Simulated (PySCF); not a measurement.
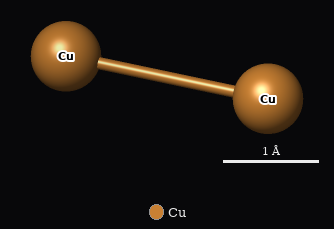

The structure (ball-and-stick view, seen at an oblique angle). Sticks mark near contacts.

Cu2: NMR shielding calculation

The run: NMR shielding calculation of Cu2, SMILES [Cu][Cu]. Method and program: GIAO HF/pcSseg-2 NMR shielding, non-relativistic, gas phase (PySCF 2.14.0).

The geometry comes from this level: PBE0-D3(BJ)/def2-SVP.

Input
```
{"job": {"kind": "nmr", "xc": "HF", "basis": "pcSseg-2", "pop": false}, "charge": 0, "multiplicity": 1}
Cu     1.140157    -0.082893     0.005985
Cu    -1.090447    -0.004817    -0.028215
```

The first line tells a small driver script what to run in PySCF; the rest is the geometry in Å.

Machine: 1 CPU thread, shared host.

Launch command:
```bash
OMP_NUM_THREADS=1 python <driver script> task.json out
```

Output
```
final grid: 26080 points
cycle   1  E = -3277.7738286861  dE = -6.975e-01  |g| = 1.569e+00  |ddm| = 1.051e+00
cycle   2  E = -3277.6731839958  dE =  1.006e-01  |g| = 2.053e+00  |ddm| = 6.515e-01
cycle   3  E = -3277.9118974373  dE = -2.387e-01  |g| = 1.861e-02  |ddm| = 3.702e-01
cycle   4  E = -3277.9120785919  dE = -1.812e-04  |g| = 1.098e-02  |ddm| = 2.375e-02
cycle   5  E = -3277.9121142217  dE = -3.563e-05  |g| = 4.056e-03  |ddm| = 7.992e-03
cycle   6  E = -3277.9121301348  dE = -1.591e-05  |g| = 1.052e-03  |ddm| = 9.247e-03
cycle   7  E = -3277.9121310351  dE = -9.004e-07  |g| = 4.221e-04  |ddm| = 2.490e-03
cycle   8  E = -3277.9121310848  dE = -4.966e-08  |g| = 7.739e-05  |ddm| = 6.327e-04
cycle   9  E = -3277.9121310897  dE = -4.914e-09  |g| = 2.698e-05  |ddm| = 1.398e-04
cycle  10  E = -3277.9121310908  dE = -1.070e-09  |g| = 7.772e-06  |ddm| = 7.977e-05
cycle  11  E = -3277.9121310908  dE = -5.093e-11  |g| = 2.283e-06  |ddm| = 2.048e-05
converged SCF energy = -3277.9121310908

GIAO shielding tensors (ppm)
atom      isotropic    diamagn.    paramagn.     s11        s22        s33       span
  0 Cu    2312.978    2406.783     -93.805   2263.513   2263.516   2411.905    148.392
  1 Cu    2312.978    2406.783     -93.805   2263.513   2263.516   2411.905    148.392
```

Key numbers

- outcome: converged
- total energy: −3277.912131 hartree
- HOMO: −6.39 eV
- LUMO: 0.86 eV
- dipole moment: 0.00 D
- isotropic shielding, Cu: 2313.0 ppm
- wall time: 4.1 s
- peak memory: 0.7 GiB

Hardware used: one thread of Arm Neoverse V1. The machine was shared with other jobs.
